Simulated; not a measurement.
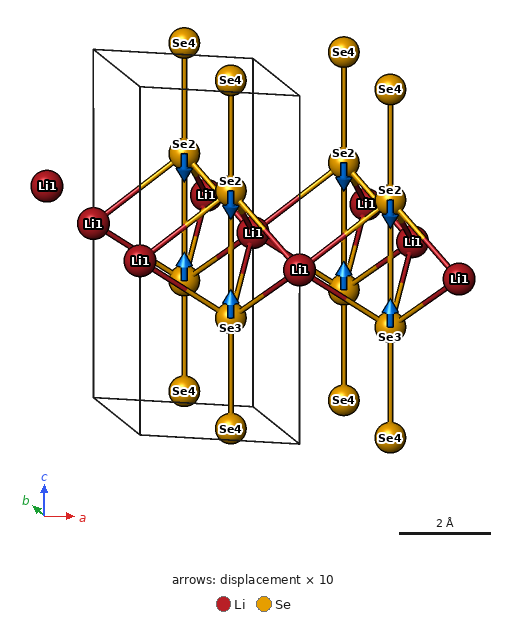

This is a relaxation of solid LiSe₃ (a generated structure, set up in P-6m2) (coarse preliminary run). The starting structure is drawn; blue arrows show the displacements (the part carried along by the change of the cell is left out), magnified 10 times.

The picture is a ball-and-stick view of the cell of the calculation, repeated 2 × 2 × 1 with one cell outlined, seen slightly off an axis.

All numbers below come from an electronic-structure code, DFT PBE, scalar-relativistic, plane waves, PAW.

Input file:
```yaml
crystal:
  lattice:
    - [3.6162872941, 0.0, 0.0]
    - [-1.808143647, 3.1317966641, 0.0]
    - [0.0, 0.0, 7.8992196743]
  atoms:
    - { symbol: Li, position: [0.0, 0.0, 0.5] }
    - { symbol: Se, position: [0.6666666667, 0.3333333333, 0.6824050238] }
    - { symbol: Se, position: [0.6666666667, 0.3333333333, 0.3175949762] }
    - { symbol: Se, position: [0.6666666667, 0.3333333333, 0.0] }
basis:
  ecutwfc: 420
kpoints:
  mp_grid: { grid: [6, 6, 2] }
hamiltonian:
  xc: pbe
scf:
  occupations: { method: gaussian, width: 0.1 }
  lower_state_search: "off"
output:
  forces: true
  stress: true
  eigenvalues: true
relax:
  adjacent_minimum: "off"
  f_tol: 0.04
  max_steps: 70
  cell: { stress_tol: 0.4 }
```

Run as
```bash
dft run input.yaml --threads 1 --pin off --max-ram 2560MiB --backend cpu --events-out ev --progress --plain --runs-dir out
```

What happened in the run?

The largest moves relative to the cell, 0.067 Å, are those of Se2 and Se3. Se3 goes along +c. Li stays in place. The drawn cell changes as follows: a = b 3.616 → 3.965 Å (+9.6 %), c 7.899 → 7.425 Å (−6.0 %); the volume changes by +13.0 %. Some distances before and after: Se2–Se3 2.882 → 2.574 Å, Li1–Se2 2.537 → 2.626 Å, Se2–Se4 2.509 → 2.425 Å. Among the angles between lasting bonds that change: Se2–Li1–Se3 69.2° → 58.7°, Li1–Se3–Li1 90.9° → 98.0°, Se2–Li1–Se2 90.9° → 98.0°. The space group stays P-6m2 (No. 187). Over 4 accepted moves (5 points after the start) the energy falls by 98.1 meV per atom. Largest force component: 0.071 eV/Å at the start, 0.004 eV/Å at the end. The pressure goes from −1.19 to 0.03 GPa. At 1 point the geometry stayed and the basis and grid were re-selected for the new cell (energy shift of 0.2 meV per atom at most each time). The run took 17 s on 1 thread of AMD EPYC 7B13 (Zen 3) (shared host), peak memory 0.37 GiB.

Limits of the set-up: the k-point mesh may be coarse for a cell with partly filled bands.
